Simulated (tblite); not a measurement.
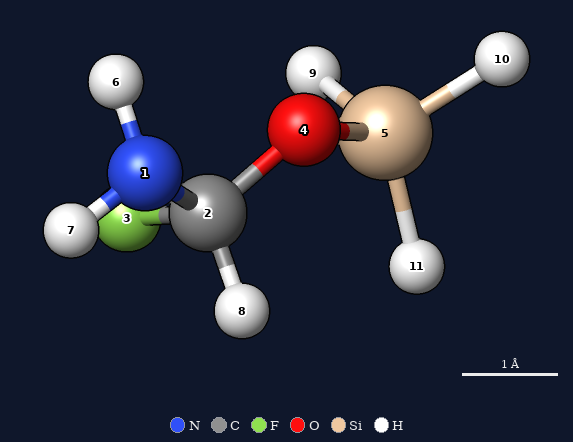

Figure 1. The input geometry (ball-and-stick view, seen at a tilt; atoms are numbered from 1 in the order of the input). Bond lengths as drawn: C–F 1.41 Å, C–H 1.10 Å, C–N 1.40 Å, C–O 1.37 Å, H–N 1.01 Å, H–Si 1.48 to 1.49 Å and O–Si 1.66 Å.

Energy and gradient calculation, with input and output: CH6FNOSi (charge +1)

System: CH6FNOSi, charge +1, multiplicity 2.
Method: IPEA1-xTB, U-SCC (tblite 0.8.0).

The geometry is that of the parent species in another charge or spin state. The geometry comes from this level: PBE0-D4/def2-TZVP.

The input (xtb_job.py)
```python
import json
import numpy as np
from tblite.interface import Calculator

symbols = ["N", "C", "F", "O", "Si", "H", "H", "H", "H", "H", "H"]
numbers = np.array([7, 6, 9, 8, 14, 1, 1, 1, 1, 1, 1])
positions = np.array([
    [-0.144000, -1.360100, 1.536300],
    [0.302100, -0.710900, 0.381400],
    [-0.130800, -1.354100, -0.802100],
    [-0.189100, 0.564500, 0.355900],
    [-0.073700, 1.562200, -0.966600],
    [-1.151700, -1.310600, 1.615900],
    [0.167600, -2.320000, 1.570800],
    [1.396100, -0.741800, 0.315100],
    [-1.091700, 1.236800, -1.993000],
    [-0.305800, 2.924600, -0.436400],
    [1.286400, 1.452300, -1.556700],
]) / 0.52917721  # angstrom to bohr

calc = Calculator("IPEA1-xTB", numbers, positions, charge=1, uhf=1)
calc.set("accuracy", 0.1)
calc.add("spin-polarization", 1.0)
result = calc.singlepoint()

print(f"Total energy: {result.get('energy') * 2625.4996:.8f} kJ/mol")
eps = np.atleast_2d(result.get("orbital-energies")) * 27.211386
occ = np.atleast_2d(result.get("orbital-occupations"))
filled = occ.sum(axis=0) if eps.shape[0] == 1 else occ[0]
homo = np.nonzero(filled > 0.5)[0].max()
print("  MO   occupation   energy/eV")
for i in range(max(0, homo - 4), min(eps.shape[1], homo + 5)):
    print(f"{i + 1:4d} {filled[i]:10.4f} {eps[0, i]:12.4f}")
mu = result.get("dipole") * 2.541746
print(f"|mu|: {np.linalg.norm(mu):.4f} D, components " + " ".join(f"{c:.4f}" for c in mu))
q = result.get("charges")
g = result.get("gradient")
print("atom     charge      dE/dx        dE/dy        dE/dz   (Eh/bohr)")
for i, s in enumerate(symbols):
    print(f"{s:<2}{i + 1:<3} {q[i]:9.4f} {g[i, 0]:12.7f} {g[i, 1]:12.7f} {g[i, 2]:12.7f}")
print(f"gradient norm {np.linalg.norm(g):.6f} Eh/bohr")
out = {k: np.asarray(result.get(k)).tolist() for k in ("energy", "gradient", "charges", "dipole", "orbital-energies", "orbital-occupations")}
out.update(symbols=symbols, positions=(positions * 0.529177210903).tolist())
json.dump(out, open("results.json", "w"))
```

Run on 1 thread of Intel Xeon @ 2.70GHz, 189 GiB of memory available, shared host.

Command:
```bash
python xtb_job.py
```

Output
```
------------------------------------------------------------
  cycle        total energy    energy error   density error
------------------------------------------------------------
      1     -20.74880759390  -2.0908846E+01   3.6447794E-01
      2     -20.91909858118  -1.7029099E-01   2.4158072E-01
      3     -21.09858179483  -1.7948321E-01   1.7935261E-01
      4     -21.13010391462  -3.1522120E-02   1.1188027E-01
      5     -21.17474502355  -4.4641109E-02   9.3350772E-02
      6     -21.18861816942  -1.3873146E-02   7.5428083E-02
      7     -21.22378996669  -3.5171797E-02   7.9611251E-03
      8     -21.19688678638   2.6903180E-02   6.3451783E-02
      9     -21.21627521990  -1.9388434E-02   3.4124249E-02
     10     -21.22043037622  -4.1551563E-03   2.3069318E-02
     11     -21.21638696718   4.0434090E-03   3.3685391E-02
     12     -21.22367232540  -7.2853582E-03   7.8956881E-03
     13     -21.22410117592  -4.2885053E-04   3.5528016E-04
     14     -21.22409988602   1.2899008E-06   5.7030937E-04
     15     -21.22408129855   1.8587474E-05   1.7343636E-03
     16     -21.22410155089  -2.0252341E-05   1.6713229E-04
     17     -21.22409816386   3.3870307E-06   7.1337539E-04
     18     -21.22410167508  -3.5112236E-06   3.6396912E-05
     19     -21.22410167820  -3.1146250E-09   2.1940120E-05
     20     -21.22410168043  -2.2351223E-09   7.3974516E-06
     21     -21.22410167788   2.5479210E-09   2.0015819E-05
     22     -21.22410167975  -1.8684077E-09   1.1001957E-05
     23     -21.22410168057  -8.1846352E-10   1.0023802E-06
------------------------------------------------------------

 total:                                   0.047 sec
Total energy: -55723.87047270 kJ/mol
  MO   occupation   energy/eV
  12     1.0000     -18.7565
  13     1.0000     -17.9484
  14     1.0000     -17.2432
  15     1.0000     -17.1949
  16     1.0000     -17.1268
  17     0.0000     -11.0584
  18     0.0000     -10.0026
  19     0.0000      -9.1637
  20     0.0000      -9.0181
|mu|: 1.3566 D, components -0.0466 1.2797 -0.4477
atom     charge      dE/dx        dE/dy        dE/dz   (Eh/bohr)
N 1     -0.1960    0.0117806    0.0113337    0.0187601
C 2      0.2529   -0.0113568    0.0021997   -0.0067260
F 3     -0.1326    0.0006880   -0.0003072   -0.0108478
O 4     -0.1961   -0.0115841   -0.0316458    0.0467036
Si5      0.4368    0.0018220    0.0050903   -0.0243811
H 6      0.2343    0.0046550   -0.0026896   -0.0083605
H 7      0.2378   -0.0062140    0.0062973   -0.0068888
H 8      0.1353    0.0023815    0.0000593   -0.0013107
H 9      0.0976   -0.0083564   -0.0033027   -0.0078462
H 10     0.0745    0.0010500    0.0128822    0.0047331
H 11     0.0555    0.0151342    0.0000828   -0.0038356
gradient norm 0.075263 Eh/bohr
```

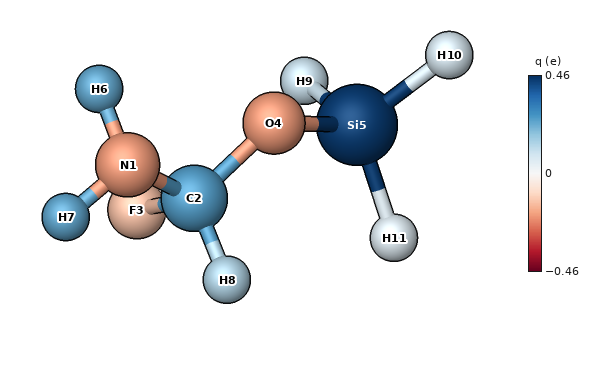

Figure 2. Mulliken charges, as the colour of each atom (ball-and-stick view, seen at a tilt; atoms are numbered from 1 in the order of the input). By element: N −0.20, C +0.25, F −0.13, O −0.20, Si +0.44 and H +0.06 to +0.24 e.

Key numbers

| quantity | value |
| --- | --- |
| outcome | converged |
| total energy | −21.224102 hartree |
| basis functions | 41 |
| largest force | 2.962 eV/Å |
| peak memory | 0.067 GiB |

Run time: the tblite run behind this (11 atoms in its input) took 0.41 s on one thread of Intel Xeon at 2.7 GHz. The machine was shared, so the time is rough.
